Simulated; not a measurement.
## ZrSi2P4 monolayer in a perpendicular field

What dipole does a perpendicular field induce in the ZrSi2P4 monolayer? A positive field points along +c.

Program: an electronic-structure code. Level of theory: plane-wave DFT, PBE-D3(BJ), built-in PAW (set soft_1); PAW set soft_1. Results are calculated unless marked as measured.

## Step 1: Starting point

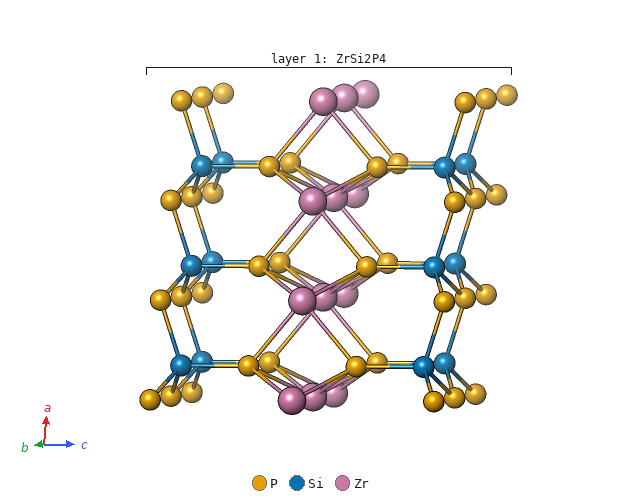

The cell as given, from the side, with the c axis across the page (phosphorus orange, silicon blue, zirconium pink). 3×2×1 cells are drawn. Bonds to atoms that aren't drawn are left out. Some periodic images of atoms are drawn too.

The cell holds 7 atoms: 4 P, 2 Si and 1 Zr. Cell: a = 3.480 Å, b = 3.480 Å, c = 48.788 Å, α = 90.0°, β = 90.0°, γ = 120.0°. Vacuum lies along c.

## Step 2: Relaxing the slab

The starting cell is a guess, so the in-plane lattice and the atoms are relaxed first, with the slab cut off from its images along the normal.

input.yaml reads:

```yaml
crystal:
  lattice:
    - [3.48, 0.0, 0.0]
    - [-1.74, 3.0137684052, 0.0]
    - [0.0, 0.0, 48.7875290589]
  atoms:
    - { symbol: P, position: [0.0, 0.0, 0.4089159747] }
    - { symbol: Si, position: [0.3333333333, 0.6666666667, 0.4221250417] }
    - { symbol: P, position: [0.3333333333, 0.6666666667, 0.465373799] }
    - { symbol: Zr, position: [0.0, 0.0, 0.5] }
    - { symbol: P, position: [0.3333333333, 0.6666666667, 0.534626201] }
    - { symbol: Si, position: [0.3333333333, 0.6666666667, 0.5778749583] }
    - { symbol: P, position: [0.0, 0.0, 0.5910840253] }
  periodic: [true, true, false]
kpoints:
  mp_grid: { grid: [12, 12, 1] }
hamiltonian:
  xc: pbe
  dispersion: d3bj
  pseudopotentials: { kind: paw, paw: { folder: soft_1 } }
scf:
  occupations: { method: fermi_dirac, width: 0.05 }
  convergence: { dr2_threshold: 1.0e-09 }
relax:
  f_tol: 0.004
  max_steps: 90
  cell: {}
output:
  write_potential: true
  write_density: true
  volumetric_format: npy
```

On the command line:

```
dft run input.yaml --threads 2 --pin off --max-ram 3072MiB --backend cpu --events-out ev --progress --plain --runs-dir out
```

Numbers of over 12 decimals in the logs are rounded to 6 here.

Output:

```text
Warning: relax.cell: scf.convergence.dr2_threshold = 1e-9 eV is looser than the 1.96222022977e-10 eV advised for a relaxation that steers and ends on the stress (1e-10 eV for each atom of the cell: 7, times the square of relax.cell.stress_2d_tol = 0.05 N/m over 18.9 Å (the atoms' height at the walk's start and 5 Å past either face), 2.647e-2 GPa, over a crystal's default 0.05). What an SCF threshold leaves in a stress goes as its square root, and in the free energy as the threshold itself, and one threshold admits the most on a small cell: [figures from the program's tests cut] Set scf.convergence.dr2_threshold to 1.96222022977e-10 eV or tighter. [rest of the remark cut]
Engine: dft, aarch64-unknown-linux-gnu
Pseudopotentials: kind: paw
Pseudopotential: P, paw, valence charge 5, recommended cutoff 420 eV (normal), soft_1/P.paw
Pseudopotential: Si, paw, valence charge 4, recommended cutoff 420 eV (normal), soft_1/Si.paw
Pseudopotential: Zr, paw, valence charge 12, recommended cutoff 420 eV (normal), soft_1/Zr.paw
Functional definition: PBE
  parameter kappa = 0.804
  parameter beta = 0.066725
  exchange = pbe_x(kappa = kappa, mu = beta*pi^2/3)
  correlation = pbe_c(beta = beta)
Crystal: 7 atoms, lattice volume = 511.679 Å³
Basis set: ecut = 420 eV, 9937 PW (Γ), exchange–correlation on 48×48×720 points (8 copies of the dense FFT grid, shifted against one another)
Bands: 27, of which v1, the nominal top of the filled ones, is band 20 counted from 1 (19 counted from 0)
Symmetry: 12 space group operations
Space group: P-6m2 (ITA 187), of the structure as read, at distance tolerance 8.0e-5 Å
k-points: 19 of 144 (time reversal used)
Non-local potential: P, projectors of the file, l = 0: 2, l = 1: 2, l = 2: 1
Non-local potential: Si, projectors of the file, l = 0: 2, l = 1: 2, l = 2: 1
Non-local potential: Zr, projectors of the file, l = 0: 3, l = 1: 2, l = 2: 2, l = 3: 1
PAW form: soft (Blöchl's): semilocal exchange-correlation on the pseudo side does not see the compensation charge
PAW one-centre angular grid: P, 110 points (default); XC on 64 Gauss nodes
PAW one-centre angular grid: Si, 110 points (default); XC on 64 Gauss nodes
PAW one-centre angular grid: Zr, 590 points (default); XC on 64 Gauss nodes
Initial density: superposition of atomic densities (neutral atoms: chi_scale 0, normalization atom)
Initial wavefunctions: pseudopotential atomic-orbital guess
Functional: x = pbe(κ = 0.804, μ = 0.219515), c = pbe(β = 0.066725)
SCF iter   1: F=—  HF=-8482.824278 eV  |F-HF|=—  |Δ(HF+E_count)|=         —  Δρ=2.61e-2  dr2=7.58e0  ethr=3.10e-3  ⟨swp⟩=16.1  Hψ=5058  notcnv=0  defer=6
preconditioner: auto → LDOS  [metal: Δε(μ)=0.029 eV  Ē_g=8.366 eV  σ=0.050 eV  W_gap=0.14  n_scr=26 (ndim 8)  ℏωp=9.3 eV  f_vac=0.724  D(μ)=2.31/eV (n_scr^D=14)  β→1.0]
SCF iter   2: F=—  HF=-8481.571645 eV  |F-HF|=—  |Δ(HF+E_count)|=    1.25e0  Δρ=1.04e-2  dr2=1.02e0  ethr=3.10e-3  ⟨swp⟩=5.8  Hψ=1707  notcnv=0  defer=32
SCF iter   3: F=—  HF=-8481.319283 eV  |F-HF|=—  |Δ(HF+E_count)|=   2.52e-1  Δρ=3.40e-3  dr2=1.60e-1  ethr=2.54e-3  ⟨swp⟩=4.5  Hψ=1372  notcnv=0  defer=22
SCF iter   4: F=—  HF=-8481.286494 eV  |F-HF|=—  |Δ(HF+E_count)|=   3.28e-2  Δρ=1.19e-3  dr2=3.32e-2  ethr=4.00e-4  ⟨swp⟩=5.3  Hψ=1382  notcnv=0  defer=18
SCF iter   5: F=—  HF=-8481.279923 eV  |F-HF|=—  |Δ(HF+E_count)|=   6.57e-3  Δρ=3.68e-4  dr2=1.06e-3  ethr=8.29e-5  ⟨swp⟩=3.5  Hψ=1035  notcnv=0  defer=18
SCF iter   6: F=—  HF=-8481.280086 eV  |F-HF|=—  |Δ(HF+E_count)|=   1.63e-4  Δρ=9.82e-5  dr2=5.80e-5  ethr=2.64e-6  ⟨swp⟩=3.4  Hψ=1221  notcnv=0  defer=18
SCF iter   7: F=—  HF=-8481.280106 eV  |F-HF|=—  |Δ(HF+E_count)|=   2.08e-5  Δρ=2.93e-5  dr2=7.94e-6  ethr=1.45e-7  ⟨swp⟩=3.7  Hψ=1175  notcnv=0  defer=18
SCF iter   8: F=—  HF=-8481.280115 eV  |F-HF|=—  |Δ(HF+E_count)|=   8.91e-6  Δρ=6.45e-6  dr2=3.48e-7  ethr=1.98e-8  ⟨swp⟩=3.4  Hψ=970  notcnv=0  defer=18
SCF iter   9: F=—  HF=-8481.280140 eV  |F-HF|=—  |Δ(HF+E_count)|=   2.47e-5  Δρ=2.25e-6  dr2=2.54e-8  ethr=8.71e-10  ⟨swp⟩=3.5  Hψ=1230  notcnv=0  defer=18
SCF iter  10: F=—  HF=-8481.280140 eV  |F-HF|=—  |Δ(HF+E_count)|=   4.38e-8  Δρ=6.19e-7  dr2=4.75e-9  ethr=6.36e-11  ⟨swp⟩=3.4  Hψ=1190  notcnv=0  defer=18
SCF iter  11: F=-8481.280140 eV  HF=-8481.280140 eV  |F-HF|=2.45e-9  |Δ(HF+E_count)|=  8.06e-10  Δρ=1.77e-7  dr2=1.93e-10  ethr=2.50e-12  ⟨swp⟩=13.9  Hψ=4678  notcnv=0
SCF 1 converged in 11 iterations: F = -8481.280140 eV  dr2 = 1.93e-10
  greatest PAW one-centre occupation: 0.997 electrons in one spin orbital (limit 2), on the Zr atom at site 3 (counted from 0), in its partial waves of l = 0
relax step   1: F+E_penalty+E_count = -8481.28014004 eV  Δ(F+E_penalty+E_count) = +0.000e0 eV  max|allowed force component| = 3.532e0 eV/Å  Δτ_max = 0.0000 Å  P = +16.270 N/m  Ω = 511.679 Å³  fix = [c, alpha, beta]  reactions: c +0.000 N/m  (11 SCF iters, accepted)
Crystal: 7 atoms, lattice volume = 518.674 Å³
Basis set: ecut = 420 eV, 10069 PW (Γ), exchange–correlation on 48×48×720 points (8 copies of the dense FFT grid, shifted against one another)
Initial density: handed on by an earlier stage of this run
Initial wavefunctions: those handed on with the density
iter 1 solved again at ethr=1.22e-3 eV; its pass at ethr=3.10e-3 eV (dr2=4.89e-1 eV) is discarded
SCF iter   1: F=—  HF=-8482.935389 eV  |F-HF|=—  |Δ(HF+E_count)|=         —  Δρ=6.34e-3  dr2=4.97e-1  ethr=1.22e-3  ⟨swp⟩=2.3  Hψ=5261  notcnv=0
preconditioner: auto → LDOS  [insulator: Δε(μ)=0.131 eV  Ē_g=8.014 eV  σ=0.050 eV  W_gap=0.55  n_scr=26 (ndim 8)  ℏωp=9.2 eV  f_vac=0.722  D(μ)=1.41/eV (n_scr^D=10)  ε∞_Penn≈2.3  β→1.0]
SCF iter   2: F=—  HF=-8483.047249 eV  |F-HF|=—  |Δ(HF+E_count)|=   1.12e-1  Δρ=5.80e-3  dr2=1.06e0  ethr=1.22e-3  ⟨swp⟩=6.0  Hψ=1770  notcnv=0  defer=2
SCF iter   3: F=—  HF=-8482.836131 eV  |F-HF|=—  |Δ(HF+E_count)|=   2.11e-1  Δρ=1.14e-3  dr2=2.09e-2  ethr=1.22e-3  ⟨swp⟩=4.2  Hψ=1183  notcnv=0  defer=19
SCF iter   4: F=—  HF=-8482.834644 eV  |F-HF|=—  |Δ(HF+E_count)|=   1.49e-3  Δρ=4.31e-4  dr2=4.40e-3  ethr=5.22e-5  ⟨swp⟩=3.7  Hψ=1279  notcnv=0  defer=22
SCF iter   5: F=—  HF=-8482.834293 eV  |F-HF|=—  |Δ(HF+E_count)|=   3.51e-4  Δρ=1.23e-4  dr2=7.59e-5  ethr=1.10e-5  ⟨swp⟩=2.8  Hψ=848  notcnv=0  defer=22
SCF iter   6: F=—  HF=-8482.834350 eV  |F-HF|=—  |Δ(HF+E_count)|=   5.67e-5  Δρ=3.57e-5  dr2=1.01e-5  ethr=1.90e-7  ⟨swp⟩=3.6  Hψ=1244  notcnv=0  defer=22
SCF iter   7: F=—  HF=-8482.834352 eV  |F-HF|=—  |Δ(HF+E_count)|=   2.95e-6  Δρ=1.18e-5  dr2=1.06e-6  ethr=2.52e-8  ⟨swp⟩=3.2  Hψ=1053  notcnv=0  defer=22
[...]
SCF iter   2: F=—  HF=-8483.124164 eV  |F-HF|=—  |Δ(HF+E_count)|=   1.63e-2  Δρ=2.46e-3  dr2=4.06e-1  ethr=7.42e-4  ⟨swp⟩=5.4  Hψ=1316  notcnv=0  defer=5
SCF iter   3: F=—  HF=-8483.079274 eV  |F-HF|=—  |Δ(HF+E_count)|=   4.49e-2  Δρ=1.22e-3  dr2=5.14e-2  ethr=7.42e-4  ⟨swp⟩=4.5  Hψ=1124  notcnv=0  defer=28
SCF iter   4: F=—  HF=-8483.071925 eV  |F-HF|=—  |Δ(HF+E_count)|=   7.35e-3  Δρ=2.69e-4  dr2=1.39e-3  ethr=1.28e-4  ⟨swp⟩=3.2  Hψ=997  notcnv=0  defer=29
SCF iter   5: F=—  HF=-8483.072038 eV  |F-HF|=—  |Δ(HF+E_count)|=   1.13e-4  Δρ=7.68e-5  dr2=3.21e-5  ethr=3.48e-6  ⟨swp⟩=3.4  Hψ=1003  notcnv=0  defer=29
SCF iter   6: F=—  HF=-8483.071997 eV  |F-HF|=—  |Δ(HF+E_count)|=   4.17e-5  Δρ=2.03e-5  dr2=3.49e-6  ethr=8.01e-8  ⟨swp⟩=3.5  Hψ=1157  notcnv=0  defer=29
SCF iter   7: F=—  HF=-8483.072015 eV  |F-HF|=—  |Δ(HF+E_count)|=   1.87e-5  Δρ=5.87e-6  dr2=2.07e-7  ethr=8.73e-9  ⟨swp⟩=3.4  Hψ=1157  notcnv=0  defer=29
SCF iter   8: F=—  HF=-8483.072016 eV  |F-HF|=—  |Δ(HF+E_count)|=   2.56e-7  Δρ=1.47e-6  dr2=1.43e-8  ethr=5.18e-10  ⟨swp⟩=2.9  Hψ=989  notcnv=0  defer=29
SCF iter   9: F=—  HF=-8483.072016 eV  |F-HF|=—  |Δ(HF+E_count)|=   1.13e-8  Δρ=4.62e-7  dr2=1.99e-9  ethr=3.57e-11  ⟨swp⟩=3.4  Hψ=1201  notcnv=0  defer=29
SCF iter  10: F=-8483.072016 eV  HF=-8483.072016 eV  |F-HF|=1.01e-9  |Δ(HF+E_count)|=   2.34e-9  Δρ=1.18e-7  dr2=7.61e-11  ethr=2.50e-12  ⟨swp⟩=12.7  Hψ=4357  notcnv=0
SCF 3 converged in 10 iterations: F = -8483.072016 eV  dr2 = 7.61e-11
relax step   3: F+E_penalty+E_count = -8483.07201571 eV  Δ(F+E_penalty+E_count) = -2.376e-1 eV  max|allowed force component| = 2.534e-1 eV/Å  Δτ_max = 0.1943 Å  P = +1.596 N/m  Ω = 527.705 Å³  energy of the carried Pulay correction = -1.479e-4 eV  fix = [c, alpha, beta]  reactions: c +0.000 N/m  (10 SCF iters, accepted)
[...]
relax step   4: F+E_penalty+E_count = -8483.09314251 eV  Δ(F+E_penalty+E_count) = -2.113e-2 eV  max|allowed force component| = 1.339e-1 eV/Å  Δτ_max = 0.0530 Å  P = +0.055 N/m  Ω = 539.569 Å³  energy of the carried Pulay correction = -2.545e-4 eV  fix = [c, alpha, beta]  reactions: c +0.000 N/m  (9 SCF iters, accepted)
[...]
relax step   5: F+E_penalty+E_count = -8483.09460320 eV  Δ(F+E_penalty+E_count) = -1.461e-3 eV  max|allowed force component| = 1.325e-2 eV/Å  Δτ_max = 0.0114 Å  P = +0.035 N/m  Ω = 540.839 Å³  energy of the carried Pulay correction = -2.658e-4 eV  fix = [c, alpha, beta]  reactions: c +0.000 N/m  (8 SCF iters, accepted)
[...]
relax step   6: F+E_penalty+E_count = -8483.09463552 eV  Δ(F+E_penalty+E_count) = -3.232e-5 eV  max|allowed force component| = 1.083e-3 eV/Å  Δτ_max = 0.0023 Å  P = -0.010 N/m  Ω = 540.939 Å³  energy of the carried Pulay correction = -2.667e-4 eV  fix = [c, alpha, beta]  reactions: c -0.000 N/m  (7 SCF iters, accepted)
Initial wavefunctions: pseudopotential atomic-orbital guess (no wavefunctions were taken with the density)
iter 1 solved again at ethr=2.40e-7 eV; its pass at ethr=3.10e-3 eV (dr2=9.61e-5 eV) is discarded
SCF iter   1: F=—  HF=-8483.095006 eV  |F-HF|=—  |Δ(HF+E_count)|=         —  Δρ=1.39e-5  dr2=1.19e-7  ethr=2.40e-7  ⟨swp⟩=6.8  Hψ=7512  notcnv=0
SCF iter   2: F=—  HF=-8483.095000 eV  |F-HF|=—  |Δ(HF+E_count)|=   6.63e-6  Δρ=1.44e-6  dr2=1.54e-8  ethr=2.99e-10  ⟨swp⟩=4.5  Hψ=1604  notcnv=0
SCF iter   3: F=—  HF=-8483.095000 eV  |F-HF|=—  |Δ(HF+E_count)|=   1.07e-9  Δρ=9.78e-7  dr2=3.61e-8  ethr=3.84e-11  ⟨swp⟩=3.4  Hψ=1183  notcnv=0  recentre
SCF iter   4: F=—  HF=-8483.095000 eV  |F-HF|=—  |Δ(HF+E_count)|=   1.14e-9  Δρ=4.29e-7  dr2=3.79e-9  ethr=3.84e-11  ⟨swp⟩=3.6  Hψ=1109  notcnv=0
SCF iter   5: F=-8483.095000 eV  HF=-8483.095000 eV  |F-HF|=2.33e-10  |Δ(HF+E_count)|=  1.75e-10  Δρ=1.20e-7  dr2=1.12e-10  ethr=2.50e-12  ⟨swp⟩=15.9  Hψ=5185  notcnv=0
SCF 7 converged in 5 iterations: F = -8483.095000 eV  dr2 = 1.12e-10
relax step   7: F+E_penalty+E_count = -8483.09499951 eV  Δ(F+E_penalty+E_count) = -3.640e-4 eV  max|allowed force component| = 1.071e-3 eV/Å  Δτ_max = 0.0000 Å  P = -0.003 N/m  Ω = 540.939 Å³  fix = [c, alpha, beta]  reactions: c -0.000 N/m  stress off target by 2.84e-3 N/m on what of the cell is left free  SCF on the basis re-selected at this cell (its energy is not comparable with the rows above)  (5 SCF iters)
basis re-selected at this cell: Δ(F+E_penalty+E_count) = -3.640e-4 eV, ΔP = +0.007 N/m vs the last step (what re-selecting the basis moved, of the pressure what is left beyond the Pulay correction that the steps carried, after the strain that the cell walked since its last selection, with what the two solves' SCF thresholds leave and, on support functions, any second-order correction that the steps lacked; it is no m [...]
SCF converged after 5 iterations
Free energy (F): -8483.095000 eV
Harris-Foulkes:  -8483.095000 eV  (|F-HF|=2.33e-10)
Internal energy: -8483.082795 eV  (E = F + TS)
E sigma→0 (E₀):  -8483.088897 eV
Entropy (-TS):   -0.012204 eV (-1.743 meV/atom)
Fermi energy:    -5.542454 eV
--- Per-component energies (eV) ---
  E_band       = -636.237063
  E_kinetic    = 676.080529
  E_local      = -114185.849684  (includes V_loc(G=0)·N_el)
  E_nonlocal   = 248.758529
  E_hartree    = 56638.544168
  E_xc         = -560.455711
  E_vxc        = -523.947699  (∫ρ·V_xc dr)
  E_paw        = -6219.799252  (= ΣΔE_a)
  E_vpaw       = -128.365699  (= ΣTr[D̂ρ^β])
  E_aug_tail   = 0.000048  (compensation charges beyond the density's cutoff)
  E_ewald      = 54921.944674
  E_disp       = -2.306095  (pairwise vdW)
  E_smearing   = -0.012204  (= −TS)
  E_closure    = -0.000000  (closes the sum)
  Σ components = -8483.095000   (vs F -8483.095000, Δ=0.00e0)
--- Forces (eV/Å), atoms counted from 1 ---
  atom   1  P     -0.00000000     0.00000000     0.00107139
  atom   2  Si     0.00000000    -0.00000000    -0.00075603
  atom   3  P      0.00000000     0.00000000     0.00060813
  atom   4  Zr     0.00000000     0.00000000     0.00000000
  atom   5  P      0.00000000     0.00000000    -0.00060813
  atom   6  Si     0.00000000    -0.00000000     0.00075603
  atom   7  P      0.00000000     0.00000000    -0.00107139
  max |Σ_I F_I| component: 3.89e-16 eV/Å
--- 2D stress c σ (N/m, compression-positive) ---
       -0.002841       0.000000       0.000000
        0.000000      -0.002841       0.000000
        0.000000       0.000000       0.000000
  P = ½ c Tr σ = -0.0028 N/m
--- Band table (eV; the first three rows and the last of 19) ---
  k-point 0: bands = [... 16 lower, -6.5230, -6.4481, -5.5061, -5.5061, -4.8388, -2.9797, -2.8433, -2.6402, ... 3 higher]
  k-point 1: bands = [... 16 lower, -6.5281, -6.4866, -5.6831, -5.6414, -4.7896, -2.8858, -2.8569, -2.4854, ... 3 higher]
  k-point 2: bands = [... 16 lower, -6.6394, -6.3631, -6.1485, -5.9646, -4.8953, -3.2551, -3.1681, -2.2992, ... 3 higher]
  k-point 18: bands = [... 16 lower, -8.0315, -7.9026, -6.6954, -5.9562, -4.2392, -3.2896, -3.2809, -2.6614, ... 3 higher]
  the weakly bound empty levels are not read free of the cell's end (no_gap_told)
--- Relaxed structure (6 steps of the walk, 6 accepted, 1 SCFs on fresh bases) ---
  F+E_penalty+E_count = -8483.09499951 eV   max|allowed force component| = 1.071e-3 eV/Å   (the final SCF, on the basis selected at the relaxed cell)
  cell:  # Å, volume = 540.9393 Å³
    - [3.578117, 0.0, 0.0]
    - [-1.789059, 3.098740, 0.0]
    - [0.0, 0.0, 48.7875290589]
  atoms:
    - { symbol: P, position: [1.0573552618554975e-17, -5.135725556199063e-17, 0.402071] }
    - { symbol: Si, position: [0.333333, 0.666667, 0.422202] }
    - { symbol: P, position: [0.333333, 0.666667, 0.467876] }
    - { symbol: Zr, position: [1.0573552618554993e-17, -5.135725556199063e-17, 0.500000] }
    - { symbol: P, position: [0.333333, 0.666667, 0.532124] }
    - { symbol: Si, position: [0.333333, 0.666667, 0.577798] }
    - { symbol: P, position: [1.0573552618554975e-17, -5.135725556199063e-17, 0.597929] }
```

It took 94 s on 2 threads of Arm Neoverse V2, shared host; peak memory 0.75 GiB.

The steps of the relaxation:

| step | energy less that of the first step (eV) | largest force component (eV/Å) | volume (Å³) |
| --- | --- | --- | --- |
| 1 | 0.0000 | 3.5319 | 511.68 |
| 2 | -1.5542 | 1.2681 | 518.67 |
| 3 | -1.7919 | 0.2534 | 527.70 |
| 4 | -1.8130 | 0.1339 | 539.57 |
| 5 | -1.8145 | 0.0132 | 540.84 |
| 6 | -1.8145 | 0.0011 | 540.94 |
| 7* | -1.8149 | 0.0011 | 540.94 |

Relaxation steps marked * repeat the geometry before them on a plane-wave basis chosen anew for their cell, so energy and pressure can jump there.

The run keeps the 12 symmetry operations that it works with, so distortions that break them were not tested.

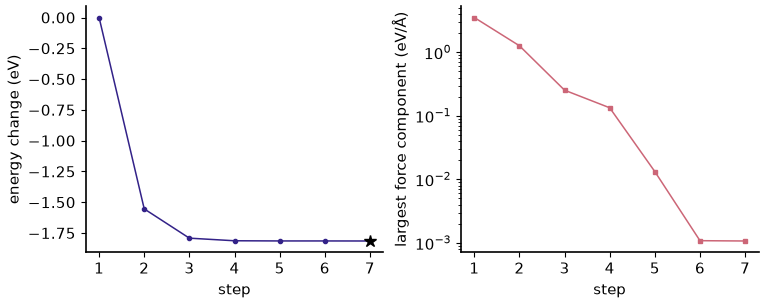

Energy and largest force along the relaxation. Stars mark steps on a basis chosen anew.

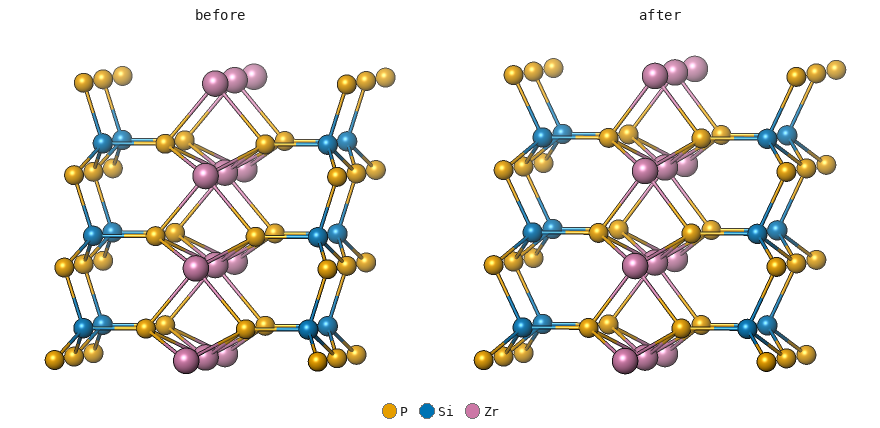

Before and after, at one scale. Bonds to atoms that aren't drawn are left out.

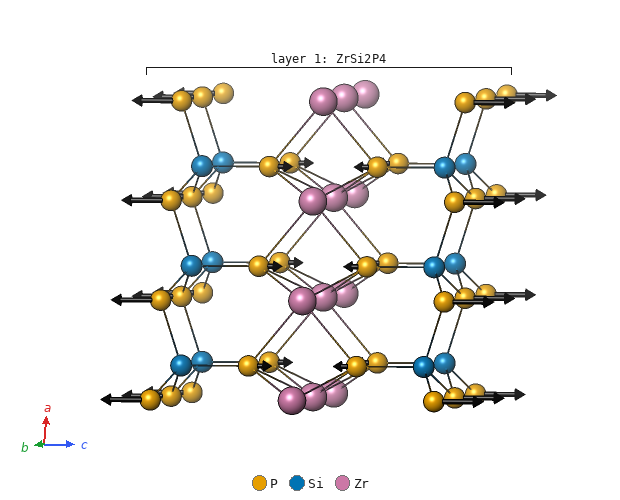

Displacements in the relaxation, exaggerated, measured against the changing cell; the longest in the cell stands for 0.33 Å. Bonds to atoms that aren't drawn are left out. 3×2×1 cells are drawn. Some periodic images of atoms are drawn too.

| cell as run | before | after | change |
| --- | --- | --- | --- |
| a (Å) | 3.480 | 3.578 | +2.8 % |
| b (Å) | 3.480 | 3.578 | +2.8 % |

The atoms that moved most (Å, along periodic axes as changes of fractional coordinates times the final cell, across vacuum about the mean position):

```csv
atom,dx,dy,dz,length
P7,0.000,0.000,0.334,0.334
P1,0.000,0.000,-0.334,0.334
P5,0.000,0.000,-0.122,0.122
P3,0.000,0.000,0.122,0.122
```

This step gave:

- energy at zero smearing: -8483.0889 eV

The lattice constant a goes from 3.480 to 3.578 Å.

(Continued in part 2 of 2.)

[Logs are printed without paths, hosts, clocks, repeated set-up lines and the standing remarks that a program may print on its own settings, such as how far it seeks lower states.]

[Hosts, paths, dates, database ids (printed as entryN), source tags and the programs' standing remarks are cut or masked in the printed files.]

[Maps of the electrostatic potential energy from the program leave out the sawtooth potential of an applied field or a dipole correction, so their vacuum need not be flat; planar profiles and work functions include it.]
